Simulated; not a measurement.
# TaN/AlN/RuAl: conductance against the thickness of the layer, part 2 of 7

Wanted: T(E), the conductance and its decay constant for TaN/AlN/RuAl. The lower electrode is TaN rock salt(001), the upper one RuAl B2(001); the barrier is AlN zinc blende(001) (N and Al faces). In the first transport cell, after relaxation, the nearest pair of electrode and barrier is Ta–N at 2.21 Å, at a slant, at the lower face and Al–Al at 2.85 Å, at a slant, at the upper one. All share a net of side 3.118 Å, which strains the lower electrode by -0.2 %, the upper one by +3.9 % and the barrier by +0.2 %, against typed lattice constants near PBE's. The first steps treat the bulk electrodes alone.

PBE DFT, plane waves, PAW files (the session's first sound run).

So far: Starting point; Layer spacing of the electrode, 4 atoms, electrode TaN rock salt(001).

**3. Layer spacing of the electrode, 2 atoms, electrode RuAl B2(001)**

System of this step: AlRu (RuAl). The structure is tetragonal, space group P4/mmm (No. 123). The conventional cell has a = 3.118 Å, b = 3.118 Å, c = 2.917 Å, α = 90.00°, β = 90.00°, γ = 90.00°. Nearest to Ru lie 8 Al at 2.64 Å and 2 Ru at 2.92 Å. Nearest to Al lie 8 Ru at 2.64 Å and 2 Al at 2.92 Å. Farther neighbours are not listed.

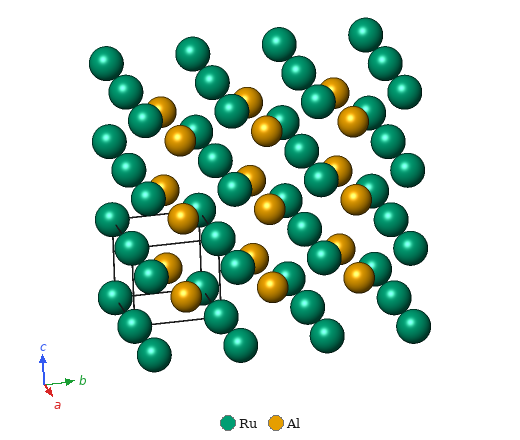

The cell of this step (ruthenium teal, aluminium orange). 2×3×3 cells are drawn. Some periodic images of atoms are drawn too.

The electrode is held to the junction's net and relaxed along the normal; its spacing is used for the ideal lead layers.

input.yaml

```yaml
crystal:
  lattice:
    - [3.118, 0.0, 0.0]
    - [0.0, 3.118, 0.0]
    - [0.0, 0.0, 2.9174]
  atoms:
    - { symbol: Ru, position: [0.0, 0.0, 0.0] }
    - { symbol: Al, position: [0.5, 0.5, 0.5] }
kpoints:
  mp_grid: { grid: [12, 12, 11] }
scf:
  occupations: { method: fermi_dirac, width: 0.1 }
  max_iter: 150
hamiltonian:
  xc: pbe
relax:
  f_tol: 0.01
  max_steps: 40
  cell: { fix: [a, b, angles] }
```

The run is started by

```
$ dft run input.yaml --threads 4 --pin off --max-ram 12288MiB --backend cpu --events-out ev --progress --plain --runs-dir out
```

Numbers of over 12 decimals in the logs are rounded to 6 here.

The program printed:

```text
[...]
Crystal: 2 atoms, lattice volume = 28.363 Å³
Basis set: ecut = 420 eV, 553 PW (Γ), exchange–correlation on 48×48×40 points (8 copies of the dense FFT grid, shifted against one another)
Bands: 14, of which v1, the nominal top of the filled ones, is band 10 counted from 1 (9 counted from 0)
Symmetry: 16 space group operations
[...]
k-points: 168 of 1584
[...]
SCF iter   1: F=—  HF=-6417.422899 eV  |F-HF|=—  |Δ(HF+E_count)|=         —  Δρ=3.90e-3  dr2=4.80e-3  ethr=1.77e-3  ⟨swp⟩=5.0  Hψ=12546  notcnv=0
[...]
SCF iter   6: F=-6417.422034 eV  HF=-6417.422034 eV  |F-HF|=5.08e-10  |Δ(HF+E_count)|=   4.58e-8  Δρ=3.45e-6  dr2=9.67e-10  ethr=5.26e-10  ⟨swp⟩=4.0  Hψ=7049  notcnv=0
SCF 1 converged in 6 iterations: F = -6417.422034 eV  dr2 = 9.67e-10
[...]
relax step   1: F+E_penalty+E_count = -6417.42203395 eV  Δ(F+E_penalty+E_count) = +0.000e0 eV  max|allowed force component| = 6.163e-31 eV/Å  Δτ_max = 0.0000 Å  P = -7.750 GPa  Ω = 28.363 Å³  fix = [a, b, alpha, beta, gamma]  reactions: a -11.303, b -11.303 GPa  (6 SCF iters, dr2 threshold 1.00e-7 eV, accepted)
Crystal: 2 atoms, lattice volume = 28.279 Å³
Basis set: ecut = 420 eV, 537 PW (Γ), exchange–correlation on 48×48×40 points (8 copies of the dense FFT grid, shifted against one another)
[...]
SCF iter   6: F=-6417.422154 eV  HF=-6417.422154 eV  |F-HF|=1.82e-12  |Δ(HF+E_count)|=    0.00e0  Δρ=1.63e-7  dr2=3.98e-12  ethr=1.00e-12  ⟨swp⟩=1.0  Hψ=5382  notcnv=0
SCF 2 converged in 6 iterations: F = -6417.422154 eV  dr2 = 3.98e-12
relax step   2: F+E_penalty+E_count = -6417.42215408 eV  Δ(F+E_penalty+E_count) = -1.201e-4 eV  max|allowed force component| = 3.451e-31 eV/Å  Δτ_max = 0.0000 Å  P = -7.212 GPa  Ω = 28.279 Å³  energy of the carried Pulay correction = +3.324e-5 eV  fix = [a, b, alpha, beta, gamma]  reactions: a -10.976, b -10.976 GPa  (6 SCF iters, dr2 threshold 2.00e-7 eV, accepted)
Crystal: 2 atoms, lattice volume = 28.307 Å³
[...]
SCF iter   6: F=-6417.422170 eV  HF=-6417.422170 eV  |F-HF|=0.00e0  |Δ(HF+E_count)|=  3.64e-12  Δρ=2.68e-8  dr2=1.38e-13  ethr=1.00e-12  ⟨swp⟩=1.0  Hψ=5376  notcnv=0
SCF 3 converged in 6 iterations: F = -6417.422170 eV  dr2 = 1.38e-13
relax step   3: F+E_penalty+E_count = -6417.42216983 eV  Δ(F+E_penalty+E_count) = -1.575e-5 eV  max|allowed force component| = 3.944e-31 eV/Å  Δτ_max = 0.0000 Å  P = -7.390 GPa  Ω = 28.307 Å³  energy of the carried Pulay correction = +2.232e-5 eV  fix = [a, b, alpha, beta, gamma]  reactions: a -11.084, b -11.084 GPa  (6 SCF iters, dr2 threshold 2.00e-7 eV, accepted)
[...]
SCF iter   8: F=-6417.422146 eV  HF=-6417.422146 eV  |F-HF|=1.82e-12  |Δ(HF+E_count)|=    0.00e0  Δρ=2.02e-10  dr2=5.53e-18  ethr=1.00e-12  ⟨swp⟩=2.0  Hψ=6396  notcnv=0
SCF 4 converged in 8 iterations: F = -6417.422146 eV  dr2 = 5.53e-18
relax step   4: F+E_penalty+E_count = -6417.42214591 eV  Δ(F+E_penalty+E_count) = +2.393e-5 eV  max|allowed force component| = 8.628e-31 eV/Å  Δτ_max = 0.0000 Å  P = -7.390 GPa  Ω = 28.307 Å³  fix = [a, b, alpha, beta, gamma]  reactions: a -11.084, b -11.084 GPa  stress off target by 3.14e-3 GPa on what of the cell is left free  SCF on the basis re-selected at this cell (its energy is not comparable with the rows above)  (8 SCF iters)
[...]
SCF converged after 8 iterations
Free energy (F): -6417.422146 eV
[...]
Internal energy: -6417.369942 eV  (E = F + TS)
E sigma→0 (E₀):  -6417.396044 eV
Entropy (-TS):   -0.052203 eV (-26.102 meV/atom)
Fermi energy:    15.112121 eV
[...]
--- Stress (GPa, compression-positive) ---
      -11.083974       0.000000       0.000000
        0.000000     -11.083974       0.000000
        0.000000       0.000000      -0.003144
  P = ⅓ Tr σ = -7.3904 GPa (-73.904 kbar)
--- Relaxed structure (3 steps of the walk, 3 accepted, 1 SCFs on fresh bases) ---
[...]
cell:  # Å, volume = 28.3067 Å³
    - [3.118, 0.0, 0.0]
    - [0.0, 3.118, 0.0]
    - [0.0, 0.0, 2.911636]
  atoms:
    - { symbol: Ru, position: [0, 0, 0.0] }
    - { symbol: Al, position: [0.5, 0.5, 0.5] }
```

Elapsed: 3 s, on 4 threads of Arm Neoverse V2, shared host; peak memory 0.36 GiB; 11 s of CPU time.

The steps of the relaxation:

| step | energy less that of the first step (eV) | largest force component (eV/Å) | pressure (GPa) | volume (Å³) |
| --- | --- | --- | --- | --- |
| 1 | 0.0000 | 0.0000 | -7.75 | 28.36 |
| 2 | -0.0001 | 0.0000 | -7.21 | 28.28 |
| 3 | -0.0001 | 0.0000 | -7.39 | 28.31 |
| 4* | -0.0001 | 0.0000 | -7.39 | 28.31 |

Relaxation steps marked * repeat the geometry before them on a plane-wave basis chosen anew for their cell, so energy and pressure can jump there.

Forces are held to the 16 operations that the run works with; a distortion that breaks them can't arise in this run.

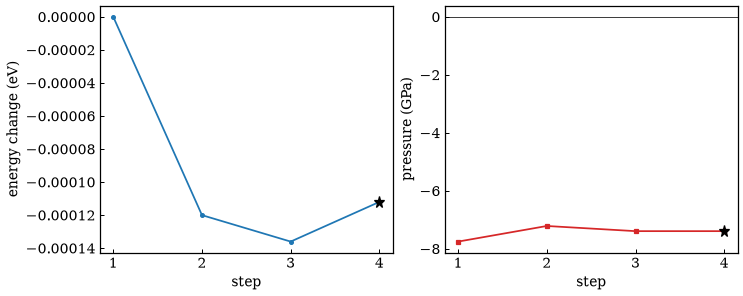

Energy and pressure along the relaxation. Stars mark steps on a basis chosen anew.

| conventional cell, symmetrised | before | after | change |
| --- | --- | --- | --- |
| a (Å) | 3.118 | 3.118 | +0.0 % |
| b (Å) | 3.118 | 3.118 | +0.0 % |
| c (Å) | 2.917 | 2.912 | -0.2 % |
| volume (Å³/atom) | 14.18 | 14.15 | -0.2 % |

Final coordinates:

```xyz
2
Lattice="3.1180 0.0000 0.0000 0.0000 3.1180 0.0000 0.0000 0.0000 2.9116" Properties=species:S:1:pos:R:3 pbc="T T T"
Ru    0.0000    0.0000    0.0000
Al    1.5590    1.5590    1.4558
```

This step gave:

* free energy: -6417.4221 eV
* Fermi energy: 15.11 eV
* pressure: -7.390 GPa

**4. Relaxing the interfaces**

System of this step: TaN/AlN/RuAl. The cell holds 20 atoms: 8 N, 4 Ta, 6 Al and 2 Ru. Cell: a = 3.118 Å, b = 3.118 Å, c = 37.722 Å, α = 90.0°, β = 90.0°, γ = 90.0°. Vacuum lies along c.

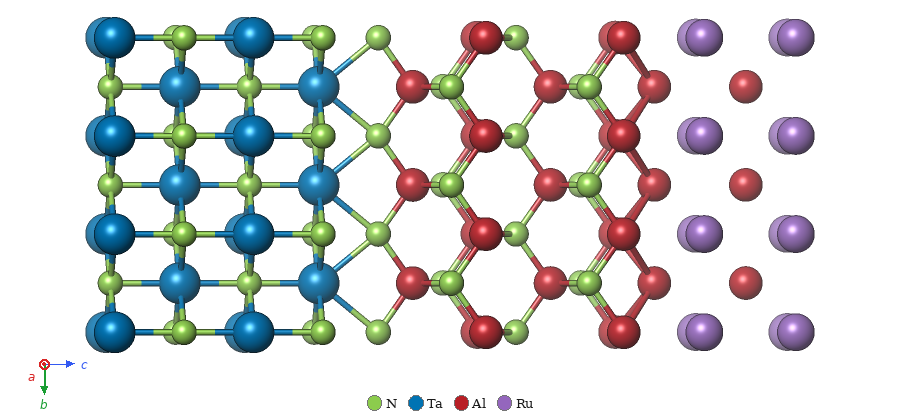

The cell of this step (nitrogen green, tantalum blue, aluminium red, ruthenium purple). 1×3×1 cells are drawn. Some periodic images of atoms are drawn too.

The starting distances are typed guesses, too rough for a quantity that is exponential in distance. A short slab in vacuum serves: only the barrier and the layers next to it are taken over, and later cells can add or drop layers in the barrier's middle. The dipole correction removes the field that unlike faces would set up across the vacuum.

input.yaml

```yaml
crystal:
  lattice:
    - [3.118, 0.0, 0.0]
    - [0.0, 3.118, 0.0]
    - [0.0, 0.0, 37.7218956424]
  atoms:
    - { symbol: "N", position: [0.5, 0.5, 0.2120784193] }
    - { symbol: Ta, position: [0.0, 0.0, 0.2120784193] }
    - { symbol: "N", position: [0.0, 0.0, 0.2707623402] }
    - { symbol: Ta, position: [0.5, 0.5, 0.2707623402] }
    - { symbol: "N", position: [0.5, 0.5, 0.329446261] }
    - { symbol: Ta, position: [0.0, 0.0, 0.329446261] }
    - { symbol: "N", position: [0.0, 0.0, 0.3881301819] }
    - { symbol: Ta, position: [0.5, 0.5, 0.3881301819] }
    - { symbol: "N", position: [0.5, 0.0, 0.4385763159] }
    - { symbol: Al, position: [0.5, 0.5, 0.4676929431] }
    - { symbol: "N", position: [0.0, 0.5, 0.4968095702] }
    - { symbol: Al, position: [0.0, 0.0, 0.5259261973] }
    - { symbol: "N", position: [0.5, 0.0, 0.5550428244] }
    - { symbol: Al, position: [0.5, 0.5, 0.5841594515] }
    - { symbol: "N", position: [0.0, 0.5, 0.6132760787] }
    - { symbol: Al, position: [0.0, 0.0, 0.6423927058] }
    - { symbol: Al, position: [0.5, 0.5, 0.6719120344] }
    - { symbol: Ru, position: [0.0, 0.0, 0.7105818832] }
    - { symbol: Al, position: [0.5, 0.5, 0.7492517319] }
    - { symbol: Ru, position: [0.0, 0.0, 0.7879215807] }
kpoints:
  mp_grid: { grid: [8, 8, 1] }
scf:
  occupations: { method: fermi_dirac, width: 0.1 }
  max_iter: 150
hamiltonian:
  xc: pbe
efield:
  axis: 3
  dipole_correction: true
relax:
  f_tol: 0.04
  max_steps: 60
output:
  forces: true
```

The program printed:

```text
[...]
Crystal: 20 atoms, lattice volume = 366.729 Å³
Basis set: ecut = 420 eV, 7215 PW (Γ), exchange–correlation on 48×48×512 points (8 copies of the dense FFT grid, shifted against one another)
Bands: 91, of which v1, the nominal top of the filled ones, is band 71 counted from 1 (70 counted from 0)
Symmetry: 4 space group operations
[...]
k-points: 25 of 64
[...]
SCF iter   1: F=—  HF=-57794.972814 eV  |F-HF|=—  |Δ(HF+E_count)|=         —  Δρ=1.36e-2  dr2=4.04e1  ethr=1.77e-3  p=-0.005 e·Å  D=-2.41e-3 V/Å  ΔV_dip=0.09 eV  dr2_dipole=5.48e1  V_vac-E_F(+/−)=4.09/4.02 eV  ⟨swp⟩=8.9  Hψ=11457  notcnv=0  defer=12
efield: sawtooth ramp at fractional position 0.9500 (placed from the atoms, in the widest stretch of the axis that holds none; the zero of the levels goes with the place), width 0.1000; the density the first Hamiltonian is built on has a dipole p = -0.005 e·Å; the dipole correction subtracts the counter field D = -2.41e-3 V/Å, which shifts the + side's vacuum level by +0.09 eV against the − side's; the planar-averaged density in the ramp window peaks in size at 1.6e-4 e/Å³
[...]
SCF iter   2: F=—  HF=-57794.732709 eV  |F-HF|=—  |Δ(HF+E_count)|=   2.40e-1  Δρ=8.10e-3  dr2=4.98e0  ethr=1.77e-3  p=-0.054 e·Å  D=-2.65e-2 V/Å  ΔV_dip=1.00 eV  dr2_dipole=6.09e0  V_vac-E_F(+/−)=4.30/3.30 eV  ⟨swp⟩=2.7  Hψ=3063  notcnv=0  defer=48
[...]
SCF iter   7: F=-57794.679568 eV  HF=-57794.679582 eV  |F-HF|=1.49e-5  |Δ(HF+E_count)|=   1.37e-7  Δρ=2.80e-5  dr2=9.54e-6  ethr=2.82e-8  p=-0.038 e·Å  D=-1.88e-2 V/Å  ΔV_dip=0.71 eV  dr2_dipole=8.21e-6  V_vac-E_F(+/−)=4.26/3.55 eV  ⟨swp⟩=3.8  Hψ=8811  notcnv=0
WARN: efield: at this solve's end the planar-averaged density reaches 2.34e-5 e/Å³ inside the ramp window [0.9235, 0.0765] (bound 1e-5 e/Å³); the window's nearer edge stands 5.11 Å from this solve's nearest atom along the axis. Its work functions, free energy, forces, stress, dipole, levels and responses can be off, and this figure does not tell by how much. A short vacuum, a low `basis.ecutwfc` or `basis.ecutrho_ratio` and negative occupations (`scf.occupations.method`) can put density there. See the manual's quickstart, § The vacuum guard
SCF 1 converged in 7 iterations: F = -57794.679568 eV  dr2 = 9.54e-6
[...]
relax step   1: F+E_penalty+E_count = -57794.67956753 eV  Δ(F+E_penalty+E_count) = +0.000e0 eV  max|allowed force component| = 4.006e0 eV/Å  Δτ_max = 0.0000 Å  (7 SCF iters, dr2 threshold 4.00e-5 eV, accepted)
[...]
SCF iter   1: F=—  HF=-57796.693463 eV  |F-HF|=—  |Δ(HF+E_count)|=         —  Δρ=1.12e-2  dr2=1.95e0  ethr=1.38e-3  p=-0.038 e·Å  D=-1.88e-2 V/Å  ΔV_dip=0.71 eV  dr2_dipole=7.46e-1  V_vac-E_F(+/−)=4.25/3.54 eV  ⟨swp⟩=1.0  Hψ=9342  notcnv=0  defer=40
efield: sawtooth ramp at fractional position 0.9500 (handed on by an earlier solve), width 0.1000; the density the first Hamiltonian is built on has a dipole p = -0.038 e·Å; the dipole correction subtracts the counter field D = -1.88e-2 V/Å, which shifts the + side's vacuum level by +0.71 eV against the − side's; the planar-averaged density in the ramp window peaks in size at 2.4e-5 e/Å³
[...]
SCF iter   2: F=—  HF=-57796.607818 eV  |F-HF|=—  |Δ(HF+E_count)|=   8.56e-2  Δρ=5.85e-3  dr2=1.85e-1  ethr=1.37e-3  p=-0.057 e·Å  D=-2.82e-2 V/Å  ΔV_dip=1.06 eV  dr2_dipole=2.33e-3  V_vac-E_F(+/−)=4.18/3.11 eV  ⟨swp⟩=2.7  Hψ=3939  notcnv=0  defer=40
[...]
SCF iter   7: F=-57796.569522 eV  HF=-57796.569531 eV  |F-HF|=9.47e-6  |Δ(HF+E_count)|=   2.81e-6  Δρ=3.65e-5  dr2=1.64e-5  ethr=7.04e-8  p=-0.065 e·Å  D=-3.20e-2 V/Å  ΔV_dip=1.21 eV  dr2_dipole=2.84e-7  V_vac-E_F(+/−)=4.21/3.00 eV  ⟨swp⟩=3.2  Hψ=8748  notcnv=0
[...]
SCF 2 converged in 7 iterations: F = -57796.569522 eV  dr2 = 1.64e-5
relax step   2: F+E_penalty+E_count = -57796.56952151 eV  Δ(F+E_penalty+E_count) = -1.890e0 eV  max|allowed force component| = 2.635e0 eV/Å  Δτ_max = 0.1948 Å  (7 SCF iters, dr2 threshold 1.00e-4 eV, accepted)
[...]
SCF iter   7: F=-57797.303529 eV  HF=-57797.303535 eV  |F-HF|=6.73e-6  |Δ(HF+E_count)|=   7.07e-6  Δρ=3.31e-5  dr2=9.35e-6  ethr=7.04e-8  p=-0.069 e·Å  D=-3.42e-2 V/Å  ΔV_dip=1.29 eV  dr2_dipole=1.40e-6  V_vac-E_F(+/−)=4.20/2.91 eV  ⟨swp⟩=3.6  Hψ=8581  notcnv=0
SCF 3 converged in 7 iterations: F = -57797.303529 eV  dr2 = 9.35e-6
[...]
relax step   3: F+E_penalty+E_count = -57797.30352850 eV  Δ(F+E_penalty+E_count) = -7.340e-1 eV  max|allowed force component| = 1.144e0 eV/Å  Δτ_max = 0.1923 Å  (7 SCF iters, dr2 threshold 1.00e-4 eV, accepted)
[...]
relax step   4: F+E_penalty+E_count = -57797.50603577 eV  Δ(F+E_penalty+E_count) = -2.025e-1 eV  max|allowed force component| = 2.741e-1 eV/Å  Δτ_max = 0.1948 Å  (6 SCF iters, dr2 threshold 1.00e-4 eV, accepted)
[...]
relax step   5: F+E_penalty+E_count = -57797.54668949 eV  Δ(F+E_penalty+E_count) = -4.065e-2 eV  max|allowed force component| = 3.874e-1 eV/Å  Δτ_max = 0.2000 Å  (8 SCF iters, dr2 threshold 4.70e-6 eV, accepted)
[...]
relax step   6: F+E_penalty+E_count = -57797.55906486 eV  Δ(F+E_penalty+E_count) = -1.238e-2 eV  max|allowed force component| = 8.885e-2 eV/Å  Δτ_max = 0.0413 Å  (7 SCF iters, dr2 threshold 9.38e-6 eV, accepted)
SCF iter   1: F=—  HF=-57797.559612 eV  |F-HF|=—  |Δ(HF+E_count)|=         —  Δρ=4.98e-4  dr2=8.92e-3  ethr=1.23e-4  p=-0.066 e·Å  D=-3.27e-2 V/Å  ΔV_dip=1.23 eV  dr2_dipole=2.79e-3  V_vac-E_F(+/−)=4.20/2.96 eV  ⟨swp⟩=1.6  Hψ=2870  notcnv=0  defer=57
[...]
SCF iter   6: F=-57797.559599 eV  HF=-57797.559599 eV  |F-HF|=5.39e-8  |Δ(HF+E_count)|=   3.15e-7  Δρ=3.35e-6  dr2=8.26e-8  ethr=7.04e-11  p=-0.067 e·Å  D=-3.28e-2 V/Å  ΔV_dip=1.24 eV  dr2_dipole=2.05e-8  V_vac-E_F(+/−)=4.20/2.96 eV  ⟨swp⟩=5.2  Hψ=8246  notcnv=0
SCF 7 converged in 6 iterations: F = -57797.559599 eV  dr2 = 8.26e-8
relax step   7: F+E_penalty+E_count = -57797.55959933 eV  Δ(F+E_penalty+E_count) = -5.345e-4 eV  max|allowed force component| = 1.645e-2 eV/Å  Δτ_max = 0.0051 Å  (6 SCF iters, accepted)
SCF converged after 6 iterations
Free energy (F): -57797.559599 eV
[...]
Internal energy: -57797.257223 eV  (E = F + TS)
E sigma→0 (E₀):  -57797.408411 eV
Entropy (-TS):   -0.302376 eV (-15.119 meV/atom)
Fermi energy:    8.142845 eV
Dipole field:    D = -0.032982 V/Å  (p = -0.066844 e·Å, saw-weighted, corrected)
Work function:   Φ+ = 4.2026 eV   Φ− = 2.9584 eV
Levels:          The Fermi level and band energies are counted from a zero that moves with the ramp; work functions are not
[...]
--- Forces (eV/Å), atoms counted from 1 ---
  atom   1  N      0.00000000     0.00000000    -0.00208979
  atom   2  Ta     0.00000000     0.00000000    -0.01161094
  atom   3  N      0.00000000     0.00000000     0.01450467
  atom   4  Ta     0.00000000     0.00000000    -0.00304968
  atom   5  N      0.00000000     0.00000000     0.00515060
  atom   6  Ta     0.00000000     0.00000000    -0.00252181
  atom   7  N      0.00000000     0.00000000    -0.00005467
  atom   8  Ta     0.00000000     0.00000000     0.00023491
  atom   9  N      0.00000000     0.00000000    -0.01100463
  atom  10  Al     0.00000000     0.00000000     0.01485695
  atom  11  N      0.00000000     0.00000000    -0.00226474
  atom  12  Al     0.00000000     0.00000000    -0.00580761
  atom  13  N      0.00000000     0.00000000     0.01273601
  atom  14  Al     0.00000000     0.00000000    -0.01645309
  atom  15  N      0.00000000     0.00000000     0.00638316
  atom  16  Al     0.00000000     0.00000000     0.00136379
  atom  17  Al     0.00000000     0.00000000     0.00207284
  atom  18  Ru     0.00000000     0.00000000    -0.00191967
  atom  19  Al     0.00000000     0.00000000    -0.00061652
  atom  20  Ru     0.00000000     0.00000000     0.00004590
  max |Σ_I F_I| component: 4.43e-5 eV/Å
--- Relaxed structure (7 steps of the walk, 7 accepted, 0 SCFs on fresh bases) ---
  F+E_penalty+E_count = -57797.55959933 eV   max|allowed force component| = 1.645e-2 eV/Å
  atoms:
    - { symbol: N, position: [0.5, 0.5, 0.202857] }
    - { symbol: Ta, position: [0.0, 0.0, 0.211096] }
    - { symbol: N, position: [0.0, 0.0, 0.264271] }
    - { symbol: Ta, position: [0.5, 0.5, 0.266464] }
    - { symbol: N, position: [0.5, 0.5, 0.328134] }
    - { symbol: Ta, position: [0.0, 0.0, 0.323377] }
    - { symbol: N, position: [0.0, 0.0, 0.378059] }
    - { symbol: Ta, position: [0.5, 0.5, 0.393543] }
    - { symbol: N, position: [0.5, 0.0, 0.435114] }
    - { symbol: Al, position: [0.5, 0.5, 0.465831] }
    - { symbol: N, position: [0.0, 0.5, 0.495140] }
    - { symbol: Al, position: [0.0, 0.0, 0.524049] }
    - { symbol: N, position: [0.5, 0.0, 0.553389] }
    - { symbol: Al, position: [0.5, 0.5, 0.582374] }
    - { symbol: N, position: [0.0, 0.5, 0.611454] }
    - { symbol: Al, position: [0.0, 0.0, 0.641736] }
    - { symbol: Al, position: [0.5, 0.5, 0.689429] }
    - { symbol: Ru, position: [0.0, 0.0, 0.719804] }
    - { symbol: Al, position: [0.5, 0.5, 0.762482] }
    - { symbol: Ru, position: [0.0, 0.0, 0.795773] }
```

It took 1.8 min on 4 threads; peak memory 1.3 GiB; 7.1 min of CPU time.

[end of part 2 of 7]

[Logs are printed without paths, hosts, clocks, repeated set-up lines and the standing remarks that a program may print on its own settings, such as how far it seeks lower states.]

[Hosts, paths, dates, database ids (printed as entryN), source tags and the programs' standing remarks are cut or masked in the printed files.]
